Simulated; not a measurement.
**Molecular dynamics, with input and output: C2H7F2NOSi (part 1 of 5)**

The run: molecular dynamics of C2H7F2NOSi. Method and program: RKS PBE0-D4/6-31G.

It belongs to a series of runs on one base structure; here: dynamics from the start.

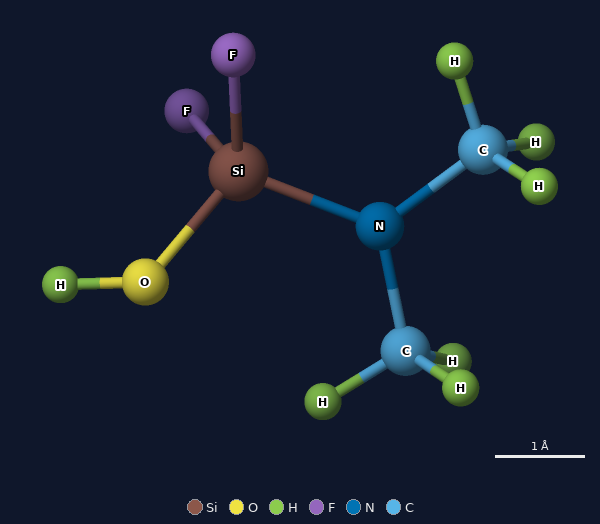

Fig. 1: The input geometry (ball-and-stick view, seen at a tilt).

**Key numbers**

| quantity | value |
| --- | --- |
| outcome | finished |
| mean temperature over the second half | 142 K |
| trajectory | 250 steps, 250 fs |
| ensemble | nve |
| temperature in the input | 300.0 K |
| time step | 1.0 fs |
| potential energy (last step) | −19021.5797 eV |
| mean-field energy (last step) | −19021.3062 eV |
| largest force (length of the vector) (last step) | 1.557 eV/Å |
| hardware | 2 threads of Arm Neoverse V2, 24 GiB of memory available, shared host |
| wall time | 11 min (CPU time 22 min) |
| peak memory | 0.2 GiB |

**Notes**

So short a trajectory is not equilibrated.

**Input file**
```yaml
crystal:
  periodic: [false, false, false]
  atoms:
    - { symbol: Si, position_ang: [-0.15991, -0.114348, 0.048756] }
    - { symbol: O, position_ang: [-0.011595, -0.31911, 1.705478] }
    - { symbol: H, position_ang: [0.146661, 0.363005, 2.367871] }
    - { symbol: F, position_ang: [1.294389, 0.133142, -0.743216] }
    - { symbol: F, position_ang: [-0.927529, 1.363459, -0.190203] }
    - { symbol: "N", position_ang: [-0.901777, -1.508771, -0.601898] }
    - { symbol: C, position_ang: [-1.802897, -2.346001, 0.180566] }
    - { symbol: H, position_ang: [-1.793185, -2.030017, 1.225645] }
    - { symbol: H, position_ang: [-2.831008, -2.290683, -0.201987] }
    - { symbol: H, position_ang: [-1.471647, -3.391628, 0.138346] }
    - { symbol: C, position_ang: [-0.719012, -1.898362, -1.995256] }
    - { symbol: H, position_ang: [-1.64975, -1.788763, -2.567502] }
    - { symbol: H, position_ang: [0.055511, -1.284956, -2.461833] }
    - { symbol: H, position_ang: [-0.397451, -2.946267, -2.051069] }
basis:
  gaussian: { orbitals: "6-31G" }
hamiltonian:
  xc: pbe0
  dispersion: d4
md:
  timestep: 1.0
  n_steps: 250
  ensemble: nve
  temperature: 300.0
  initial_velocities: maxwell_boltzmann
  seed: 901973
```

Run as:
```bash
dft run input.yaml --threads 2 --pin off --max-ram 3072MiB --backend cpu --events-out ev --progress --plain --runs-dir out
```

**What the program printed**
```
Engine: dft, aarch64-unknown-linux-gnu
Functional definition: PBE0
  parameter a = 0.25
  parameter kappa = 0.804
  parameter beta = 0.06672455060314922
  exchange = (1 - a)*pbe_x(kappa = kappa, mu = beta*pi^2/3) + a*exact_x
  correlation = pbe_c(beta = beta)
1090 factors; integrals over basis functions are off by at most 1.6e-4 eV
mean field evaluation 1: about -19011.9763 eV, gradient 7.1e1 eV
mean field evaluation 2: about -19005.4324 eV, gradient 9.2e1 eV
mean field evaluation 4: about -19021.4470 eV, gradient 3.0e0 eV
mean field evaluation 8: about -19021.5211 eV, gradient 1.2e-1 eV
mean field evaluation 16: about -19021.5211 eV, gradient 4.3e-5 eV
mean field -19021.52112634 eV, -699.0280081429 hartree, gradient 4.3e-5 eV, S^2 0.000000; 0 other end points of the search recorded, 0 dependent functions left out
the calculation of the forces begins
reference -19021.52115163 eV, -699.0280090723 hartree; 33, 33 occupied and 48, 48 virtual orbitals, 1090 factors
md step     0: t =     0.00 fs  T =   300.0 K  F+E_penalty+E_count = -19021.79486575 eV  E_kin = 0.465336 eV  conserved = -19021.32952976 eV  (28 SCF iters)
these checks for a lower state are left out or cut short: starts, cluster_reference, orbital_swaps, neighbouring_geometries, increment
1090 factors; integrals over basis functions are off by at most 1.5e-4 eV
mean field -19021.46622208 eV, -699.0259904484 hartree, gradient 2.2e-5 eV, S^2 0.000000; 0 other end points of the search recorded, 0 dependent functions left out
the calculation of the forces begins
reference -19021.46624743 eV, -699.0259913800 hartree; 33, 33 occupied and 48, 48 virtual orbitals, 1090 factors
md step     1: t =     1.00 fs  T =   267.0 K  F+E_penalty+E_count = -19021.73961168 eV  E_kin = 0.414113 eV  conserved = -19021.32549832 eV  (29 SCF iters, 3 dispersion substeps)
[... from here on the SCF iterations and repeated set-up lines of each step are left out, up to the last step ...]
md step     2: t =     2.00 fs  T =   205.3 K  F+E_penalty+E_count = -19021.63636380 eV  E_kin = 0.318519 eV  conserved = -19021.31784452 eV  (30 SCF iters, 3 dispersion substeps)
md step     3: t =     3.00 fs  T =   179.1 K  F+E_penalty+E_count = -19021.59531550 eV  E_kin = 0.277737 eV  conserved = -19021.31757849 eV  (30 SCF iters, 3 dispersion substeps)
md step     4: t =     4.00 fs  T =   191.9 K  F+E_penalty+E_count = -19021.62153499 eV  E_kin = 0.297597 eV  conserved = -19021.32393835 eV  (30 SCF iters, 3 dispersion substeps)
md step     5: t =     5.00 fs  T =   192.8 K  F+E_penalty+E_count = -19021.62518476 eV  E_kin = 0.299129 eV  conserved = -19021.32605621 eV  (30 SCF iters, 3 dispersion substeps)
md step     6: t =     6.00 fs  T =   161.8 K  F+E_penalty+E_count = -19021.57260437 eV  E_kin = 0.250974 eV  conserved = -19021.32163014 eV  (29 SCF iters, 3 dispersion substeps)
md step     7: t =     7.00 fs  T =   133.1 K  F+E_penalty+E_count = -19021.52443200 eV  E_kin = 0.206430 eV  conserved = -19021.31800209 eV  (30 SCF iters, 3 dispersion substeps)
md step     8: t =     8.00 fs  T =   139.5 K  F+E_penalty+E_count = -19021.53512413 eV  E_kin = 0.216383 eV  conserved = -19021.31874128 eV  (30 SCF iters, 3 dispersion substeps)
md step     9: t =     9.00 fs  T =   176.1 K  F+E_penalty+E_count = -19021.59512277 eV  E_kin = 0.273128 eV  conserved = -19021.32199483 eV  (30 SCF iters, 3 dispersion substeps)
md step    10: t =    10.00 fs  T =   211.7 K  F+E_penalty+E_count = -19021.65401153 eV  E_kin = 0.328408 eV  conserved = -19021.32560343 eV  (29 SCF iters, 3 dispersion substeps)
md step    11: t =    11.00 fs  T =   214.4 K  F+E_penalty+E_count = -19021.65886160 eV  E_kin = 0.332608 eV  conserved = -19021.32625376 eV  (30 SCF iters, 3 dispersion substeps)
md step    12: t =    12.00 fs  T =   181.3 K  F+E_penalty+E_count = -19021.60365834 eV  E_kin = 0.281260 eV  conserved = -19021.32239864 eV  (30 SCF iters, 3 dispersion substeps)
md step    13: t =    13.00 fs  T =   146.6 K  F+E_penalty+E_count = -19021.54620233 eV  E_kin = 0.227437 eV  conserved = -19021.31876483 eV  (30 SCF iters, 3 dispersion substeps)
md step    14: t =    14.00 fs  T =   141.6 K  F+E_penalty+E_count = -19021.53960612 eV  E_kin = 0.219566 eV  conserved = -19021.32004034 eV  (30 SCF iters, 3 dispersion substeps)
md step    15: t =    15.00 fs  T =   157.0 K  F+E_penalty+E_count = -19021.56722147 eV  E_kin = 0.243530 eV  conserved = -19021.32369175 eV  (30 SCF iters, 3 dispersion substeps)
md step    16: t =    16.00 fs  T =   159.5 K  F+E_penalty+E_count = -19021.57301472 eV  E_kin = 0.247345 eV  conserved = -19021.32566993 eV  (30 SCF iters, 3 dispersion substeps)
md step    17: t =    17.00 fs  T =   132.0 K  F+E_penalty+E_count = -19021.52737028 eV  E_kin = 0.204727 eV  conserved = -19021.32264359 eV  (30 SCF iters, 3 dispersion substeps)
md step    18: t =    18.00 fs  T =   101.4 K  F+E_penalty+E_count = -19021.47481867 eV  E_kin = 0.157305 eV  conserved = -19021.31751390 eV  (28 SCF iters, 3 dispersion substeps)
md step    19: t =    19.00 fs  T =   111.1 K  F+E_penalty+E_count = -19021.48957155 eV  E_kin = 0.172297 eV  conserved = -19021.31727462 eV  (31 SCF iters, 3 dispersion substeps)
md step    20: t =    20.00 fs  T =   161.7 K  F+E_penalty+E_count = -19021.57397665 eV  E_kin = 0.250758 eV  conserved = -19021.32321838 eV  (30 SCF iters, 3 dispersion substeps)
md step    21: t =    21.00 fs  T =   200.9 K  F+E_penalty+E_count = -19021.64023741 eV  E_kin = 0.311561 eV  conserved = -19021.32867649 eV  (30 SCF iters, 3 dispersion substeps)
md step    22: t =    22.00 fs  T =   183.2 K  F+E_penalty+E_count = -19021.61044554 eV  E_kin = 0.284092 eV  conserved = -19021.32635337 eV  (30 SCF iters, 3 dispersion substeps)
md step    23: t =    23.00 fs  T =   131.6 K  F+E_penalty+E_count = -19021.52258243 eV  E_kin = 0.204104 eV  conserved = -19021.31847808 eV  (30 SCF iters, 3 dispersion substeps)
md step    24: t =    24.00 fs  T =   110.6 K  F+E_penalty+E_count = -19021.48900996 eV  E_kin = 0.171535 eV  conserved = -19021.31747505 eV  (29 SCF iters, 3 dispersion substeps)
md step    25: t =    25.00 fs  T =   130.1 K  F+E_penalty+E_count = -19021.52555445 eV  E_kin = 0.201754 eV  conserved = -19021.32380092 eV  (30 SCF iters, 3 dispersion substeps)
md step    26: t =    26.00 fs  T =   140.1 K  F+E_penalty+E_count = -19021.54354918 eV  E_kin = 0.217299 eV  conserved = -19021.32624983 eV  (30 SCF iters, 3 dispersion substeps)
md step    27: t =    27.00 fs  T =   115.8 K  F+E_penalty+E_count = -19021.50241240 eV  E_kin = 0.179605 eV  conserved = -19021.32280713 eV  (29 SCF iters, 3 dispersion substeps)
md step    28: t =    28.00 fs  T =    84.8 K  F+E_penalty+E_count = -19021.44998929 eV  E_kin = 0.131572 eV  conserved = -19021.31841745 eV  (30 SCF iters, 3 dispersion substeps)
md step    29: t =    29.00 fs  T =    86.1 K  F+E_penalty+E_count = -19021.45134419 eV  E_kin = 0.133516 eV  conserved = -19021.31782869 eV  (30 SCF iters, 3 dispersion substeps)
md step    30: t =    30.00 fs  T =   124.4 K  F+E_penalty+E_count = -19021.51478493 eV  E_kin = 0.192963 eV  conserved = -19021.32182228 eV  (30 SCF iters, 3 dispersion substeps)
md step    31: t =    31.00 fs  T =   165.8 K  F+E_penalty+E_count = -19021.58279973 eV  E_kin = 0.257235 eV  conserved = -19021.32556491 eV  (30 SCF iters, 3 dispersion substeps)
md step    32: t =    32.00 fs  T =   176.2 K  F+E_penalty+E_count = -19021.59957103 eV  E_kin = 0.273369 eV  conserved = -19021.32620187 eV  (30 SCF iters, 3 dispersion substeps)
md step    33: t =    33.00 fs  T =   150.2 K  F+E_penalty+E_count = -19021.55662467 eV  E_kin = 0.233051 eV  conserved = -19021.32357356 eV  (30 SCF iters, 3 dispersion substeps)
md step    34: t =    34.00 fs  T =   114.3 K  F+E_penalty+E_count = -19021.49659113 eV  E_kin = 0.177249 eV  conserved = -19021.31934256 eV  (30 SCF iters, 3 dispersion substeps)
md step    35: t =    35.00 fs  T =   103.0 K  F+E_penalty+E_count = -19021.47936111 eV  E_kin = 0.159730 eV  conserved = -19021.31963144 eV  (30 SCF iters, 3 dispersion substeps)
md step    36: t =    36.00 fs  T =   114.8 K  F+E_penalty+E_count = -19021.50143158 eV  E_kin = 0.178080 eV  conserved = -19021.32335127 eV  (29 SCF iters, 3 dispersion substeps)
md step    37: t =    37.00 fs  T =   118.3 K  F+E_penalty+E_count = -19021.50840332 eV  E_kin = 0.183490 eV  conserved = -19021.32491312 eV  (29 SCF iters, 3 dispersion substeps)
md step    38: t =    38.00 fs  T =    97.5 K  F+E_penalty+E_count = -19021.47415365 eV  E_kin = 0.151268 eV  conserved = -19021.32288531 eV  (30 SCF iters, 3 dispersion substeps)
md step    39: t =    39.00 fs  T =    71.8 K  F+E_penalty+E_count = -19021.42977252 eV  E_kin = 0.111307 eV  conserved = -19021.31846504 eV  (30 SCF iters, 3 dispersion substeps)
md step    40: t =    40.00 fs  T =    80.2 K  F+E_penalty+E_count = -19021.44115088 eV  E_kin = 0.124357 eV  conserved = -19021.31679396 eV  (30 SCF iters, 3 dispersion substeps)
md step    41: t =    41.00 fs  T =   133.8 K  F+E_penalty+E_count = -19021.52959519 eV  E_kin = 0.207504 eV  conserved = -19021.32209117 eV  (30 SCF iters, 3 dispersion substeps)
md step    42: t =    42.00 fs  T =   187.1 K  F+E_penalty+E_count = -19021.61801621 eV  E_kin = 0.290155 eV  conserved = -19021.32786115 eV  (30 SCF iters, 3 dispersion substeps)
md step    43: t =    43.00 fs  T =   190.9 K  F+E_penalty+E_count = -19021.62285031 eV  E_kin = 0.296135 eV  conserved = -19021.32671576 eV  (29 SCF iters, 3 dispersion substeps)
md step    44: t =    44.00 fs  T =   155.1 K  F+E_penalty+E_count = -19021.56130283 eV  E_kin = 0.240566 eV  conserved = -19021.32073643 eV  (30 SCF iters, 3 dispersion substeps)
md step    45: t =    45.00 fs  T =   131.6 K  F+E_penalty+E_count = -19021.52204015 eV  E_kin = 0.204152 eV  conserved = -19021.31788850 eV  (30 SCF iters, 3 dispersion substeps)
md step    46: t =    46.00 fs  T =   144.1 K  F+E_penalty+E_count = -19021.54585967 eV  E_kin = 0.223560 eV  conserved = -19021.32229925 eV  (30 SCF iters, 3 dispersion substeps)
md step    47: t =    47.00 fs  T =   156.9 K  F+E_penalty+E_count = -19021.57010749 eV  E_kin = 0.243422 eV  conserved = -19021.32668511 eV  (30 SCF iters, 3 dispersion substeps)
md step    48: t =    48.00 fs  T =   133.3 K  F+E_penalty+E_count = -19021.53089851 eV  E_kin = 0.206691 eV  conserved = -19021.32420797 eV  (30 SCF iters, 3 dispersion substeps)
md step    49: t =    49.00 fs  T =    92.0 K  F+E_penalty+E_count = -19021.46161610 eV  E_kin = 0.142741 eV  conserved = -19021.31887539 eV  (30 SCF iters, 3 dispersion substeps)
md step    50: t =    50.00 fs  T =    78.5 K  F+E_penalty+E_count = -19021.43932603 eV  E_kin = 0.121688 eV  conserved = -19021.31763850 eV  (30 SCF iters, 3 dispersion substeps)
md step    51: t =    51.00 fs  T =   105.7 K  F+E_penalty+E_count = -19021.48453397 eV  E_kin = 0.163913 eV  conserved = -19021.32062105 eV  (30 SCF iters, 3 dispersion substeps)
md step    52: t =    52.00 fs  T =   147.9 K  F+E_penalty+E_count = -19021.55354687 eV  E_kin = 0.229359 eV  conserved = -19021.32418773 eV  (30 SCF iters, 3 dispersion substeps)
md step    53: t =    53.00 fs  T =   172.5 K  F+E_penalty+E_count = -19021.59279048 eV  E_kin = 0.267492 eV  conserved = -19021.32529863 eV  (30 SCF iters, 3 dispersion substeps)
md step    54: t =    54.00 fs  T =   168.7 K  F+E_penalty+E_count = -19021.58538829 eV  E_kin = 0.261720 eV  conserved = -19021.32366811 eV  (30 SCF iters, 3 dispersion substeps)
md step    55: t =    55.00 fs  T =   151.9 K  F+E_penalty+E_count = -19021.55675986 eV  E_kin = 0.235655 eV  conserved = -19021.32110479 eV  (29 SCF iters, 3 dispersion substeps)
md step    56: t =    56.00 fs  T =   145.0 K  F+E_penalty+E_count = -19021.54540405 eV  E_kin = 0.224880 eV  conserved = -19021.32052422 eV  (30 SCF iters, 3 dispersion substeps)
md step    57: t =    57.00 fs  T =   153.3 K  F+E_penalty+E_count = -19021.56039307 eV  E_kin = 0.237845 eV  conserved = -19021.32254805 eV  (29 SCF iters, 3 dispersion substeps)
md step    58: t =    58.00 fs  T =   158.2 K  F+E_penalty+E_count = -19021.57053463 eV  E_kin = 0.245343 eV  conserved = -19021.32519163 eV  (30 SCF iters, 3 dispersion substeps)
md step    59: t =    59.00 fs  T =   137.1 K  F+E_penalty+E_count = -19021.53689226 eV  E_kin = 0.212625 eV  conserved = -19021.32426768 eV  (30 SCF iters, 3 dispersion substeps)
md step    60: t =    60.00 fs  T =    99.9 K  F+E_penalty+E_count = -19021.47429710 eV  E_kin = 0.155000 eV  conserved = -19021.31929744 eV  (30 SCF iters, 3 dispersion substeps)
md step    61: t =    61.00 fs  T =    88.3 K  F+E_penalty+E_count = -19021.45405465 eV  E_kin = 0.136951 eV  conserved = -19021.31710413 eV  (30 SCF iters, 3 dispersion substeps)
md step    62: t =    62.00 fs  T =   120.3 K  F+E_penalty+E_count = -19021.50762112 eV  E_kin = 0.186551 eV  conserved = -19021.32107036 eV  (30 SCF iters, 3 dispersion substeps)
md step    63: t =    63.00 fs  T =   162.4 K  F+E_penalty+E_count = -19021.57791005 eV  E_kin = 0.251909 eV  conserved = -19021.32600091 eV  (30 SCF iters, 3 dispersion substeps)
md step    64: t =    64.00 fs  T =   171.4 K  F+E_penalty+E_count = -19021.59217502 eV  E_kin = 0.265909 eV  conserved = -19021.32626596 eV  (30 SCF iters, 3 dispersion substeps)
md step    65: t =    65.00 fs  T =   146.1 K  F+E_penalty+E_count = -19021.54815291 eV  E_kin = 0.226576 eV  conserved = -19021.32157664 eV  (30 SCF iters, 3 dispersion substeps)
md step    66: t =    66.00 fs  T =   126.7 K  F+E_penalty+E_count = -19021.51515968 eV  E_kin = 0.196520 eV  conserved = -19021.31863969 eV  (30 SCF iters, 3 dispersion substeps)
md step    67: t =    67.00 fs  T =   137.1 K  F+E_penalty+E_count = -19021.53467791 eV  E_kin = 0.212675 eV  conserved = -19021.32200325 eV  (29 SCF iters, 3 dispersion substeps)
md step    68: t =    68.00 fs  T =   151.0 K  F+E_penalty+E_count = -19021.55966767 eV  E_kin = 0.234251 eV  conserved = -19021.32541669 eV  (31 SCF iters, 3 dispersion substeps)
md step    69: t =    69.00 fs  T =   138.6 K  F+E_penalty+E_count = -19021.53898294 eV  E_kin = 0.214924 eV  conserved = -19021.32405910 eV  (30 SCF iters, 3 dispersion substeps)
md step    70: t =    70.00 fs  T =   109.3 K  F+E_penalty+E_count = -19021.48987444 eV  E_kin = 0.169606 eV  conserved = -19021.32026854 eV  (30 SCF iters, 3 dispersion substeps)
md step    71: t =    71.00 fs  T =    96.5 K  F+E_penalty+E_count = -19021.46801692 eV  E_kin = 0.149717 eV  conserved = -19021.31829976 eV  (30 SCF iters, 3 dispersion substeps)
md step    72: t =    72.00 fs  T =   117.2 K  F+E_penalty+E_count = -19021.50217889 eV  E_kin = 0.181861 eV  conserved = -19021.32031807 eV  (30 SCF iters, 3 dispersion substeps)
md step    73: t =    73.00 fs  T =   156.0 K  F+E_penalty+E_count = -19021.56493938 eV  E_kin = 0.241976 eV  conserved = -19021.32296353 eV  (30 SCF iters, 3 dispersion substeps)
md step    74: t =    74.00 fs  T =   189.3 K  F+E_penalty+E_count = -19021.61764390 eV  E_kin = 0.293604 eV  conserved = -19021.32403947 eV  (29 SCF iters, 3 dispersion substeps)
md step    75: t =    75.00 fs  T =   203.7 K  F+E_penalty+E_count = -19021.64096518 eV  E_kin = 0.315916 eV  conserved = -19021.32504919 eV  (30 SCF iters, 3 dispersion substeps)
md step    76: t =    76.00 fs  T =   194.1 K  F+E_penalty+E_count = -19021.62424375 eV  E_kin = 0.301088 eV  conserved = -19021.32315577 eV  (29 SCF iters, 3 dispersion substeps)
md step    77: t =    77.00 fs  T =   178.2 K  F+E_penalty+E_count = -19021.59656197 eV  E_kin = 0.276414 eV  conserved = -19021.32014747 eV  (28 SCF iters, 3 dispersion substeps)
md step    78: t =    78.00 fs  T =   178.6 K  F+E_penalty+E_count = -19021.59854932 eV  E_kin = 0.277035 eV  conserved = -19021.32151446 eV  (30 SCF iters, 3 dispersion substeps)
md step    79: t =    79.00 fs  T =   184.8 K  F+E_penalty+E_count = -19021.61130989 eV  E_kin = 0.286660 eV  conserved = -19021.32464943 eV  (30 SCF iters, 3 dispersion substeps)
md step    80: t =    80.00 fs  T =   169.8 K  F+E_penalty+E_count = -19021.58829634 eV  E_kin = 0.263368 eV  conserved = -19021.32492830 eV  (30 SCF iters, 3 dispersion substeps)
md step    81: t =    81.00 fs  T =   131.9 K  F+E_penalty+E_count = -19021.52557354 eV  E_kin = 0.204519 eV  conserved = -19021.32105486 eV  (30 SCF iters, 3 dispersion substeps)
md step    82: t =    82.00 fs  T =   106.0 K  F+E_penalty+E_count = -19021.48144327 eV  E_kin = 0.164347 eV  conserved = -19021.31709591 eV  (30 SCF iters, 3 dispersion substeps)
md step    83: t =    83.00 fs  T =   123.9 K  F+E_penalty+E_count = -19021.51172887 eV  E_kin = 0.192228 eV  conserved = -19021.31950062 eV  (30 SCF iters, 3 dispersion substeps)
md step    84: t =    84.00 fs  T =   166.9 K  F+E_penalty+E_count = -19021.58335561 eV  E_kin = 0.258942 eV  conserved = -19021.32441362 eV  (30 SCF iters, 3 dispersion substeps)
md step    85: t =    85.00 fs  T =   193.1 K  F+E_penalty+E_count = -19021.62491186 eV  E_kin = 0.299490 eV  conserved = -19021.32542210 eV  (30 SCF iters, 3 dispersion substeps)
md step    86: t =    86.00 fs  T =   190.6 K  F+E_penalty+E_count = -19021.61874408 eV  E_kin = 0.295590 eV  conserved = -19021.32315384 eV  (30 SCF iters, 3 dispersion substeps)
md step    87: t =    87.00 fs  T =   180.7 K  F+E_penalty+E_count = -19021.60035289 eV  E_kin = 0.280233 eV  conserved = -19021.32011949 eV  (30 SCF iters, 3 dispersion substeps)
md step    88: t =    88.00 fs  T =   188.3 K  F+E_penalty+E_count = -19021.61297436 eV  E_kin = 0.292002 eV  conserved = -19021.32097253 eV  (30 SCF iters, 3 dispersion substeps)
md step    89: t =    89.00 fs  T =   204.7 K  F+E_penalty+E_count = -19021.64255232 eV  E_kin = 0.317521 eV  conserved = -19021.32503166 eV  (29 SCF iters, 3 dispersion substeps)
md step    90: t =    90.00 fs  T =   198.4 K  F+E_penalty+E_count = -19021.63287914 eV  E_kin = 0.307759 eV  conserved = -19021.32511985 eV  (30 SCF iters, 3 dispersion substeps)
md step    91: t =    91.00 fs  T =   166.9 K  F+E_penalty+E_count = -19021.58067780 eV  E_kin = 0.258817 eV  conserved = -19021.32186094 eV  (29 SCF iters, 3 dispersion substeps)
md step    92: t =    92.00 fs  T =   136.3 K  F+E_penalty+E_count = -19021.53148746 eV  E_kin = 0.211489 eV  conserved = -19021.31999813 eV  (30 SCF iters, 3 dispersion substeps)
md step    93: t =    93.00 fs  T =   126.3 K  F+E_penalty+E_count = -19021.51549787 eV  E_kin = 0.195884 eV  conserved = -19021.31961350 eV  (31 SCF iters, 3 dispersion substeps)
md step    94: t =    94.00 fs  T =   140.6 K  F+E_penalty+E_count = -19021.53861332 eV  E_kin = 0.218083 eV  conserved = -19021.32053009 eV  (30 SCF iters, 3 dispersion substeps)
md step    95: t =    95.00 fs  T =   170.1 K  F+E_penalty+E_count = -19021.58635199 eV  E_kin = 0.263796 eV  conserved = -19021.32255591 eV  (30 SCF iters, 3 dispersion substeps)
md step    96: t =    96.00 fs  T =   194.7 K  F+E_penalty+E_count = -19021.62690138 eV  E_kin = 0.302060 eV  conserved = -19021.32484132 eV  (28 SCF iters, 3 dispersion substeps)
md step    97: t =    97.00 fs  T =   195.8 K  F+E_penalty+E_count = -19021.62809064 eV  E_kin = 0.303726 eV  conserved = -19021.32436449 eV  (30 SCF iters, 3 dispersion substeps)
md step    98: t =    98.00 fs  T =   180.4 K  F+E_penalty+E_count = -19021.60031712 eV  E_kin = 0.279767 eV  conserved = -19021.32055006 eV  (29 SCF iters, 3 dispersion substeps)
md step    99: t =    99.00 fs  T =   179.2 K  F+E_penalty+E_count = -19021.59766748 eV  E_kin = 0.277931 eV  conserved = -19021.31973696 eV  (30 SCF iters, 3 dispersion substeps)
```
